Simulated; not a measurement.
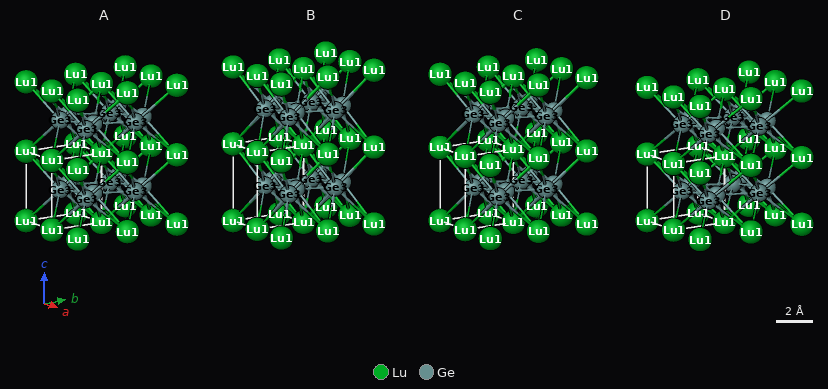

4 geometries from one relaxation of a crystal of LuGe₂ (built on the AlB2 type), in shuffled order. Style: ball-and-stick. Shown: the cell of the calculation, repeated 2 × 2 × 2 with one cell outlined, slightly off an axis.

Level of theory: DFT PBE, scalar-relativistic, plane waves, PAW. (plane-wave cutoff 420 eV; k-point mesh 10 × 10 × 8; occupations gaussian; smearing width 0.05 eV; no spin polarisation; cell and atoms relaxed; force threshold 0.01 eV/Å; at most 60 steps)

Question: Order the frames from highest to lowest energy.

Answer: B, C, A, D. They are steps 0, 1, 2, 8, at +0.851 eV per cell of the calculation, +0.314 eV per cell of the calculation, +78.3 meV per cell of the calculation relative to the last. Over 6 accepted moves (8 points after the start) the energy falls by 0.851 eV per cell of the calculation. All forces vanish by symmetry, so only the cell relaxes. The pressure goes from 9.04 to 0.01 GPa. The SCF was repeated twice at an unchanged geometry on a basis and grid sized afresh for the cell, which shifted the energy by 6.1 meV per cell of the calculation at most. No atom moves by more than 0.005 Å relative to the cell. The volume changes by +4.6 %, with a = b 4.006 → 4.401 Å (+9.9 %), c 4.337 → 3.759 Å (−13.3 %). Some distances before and after: Ge–Ge 2.313 → 2.541 Å, Ge–Lu 3.170 → 3.160 Å. The space group stays P6/mmm (No. 191). The run took 45 s on 2 threads of Arm Neoverse V2 (shared host), peak memory 0.43 GiB.
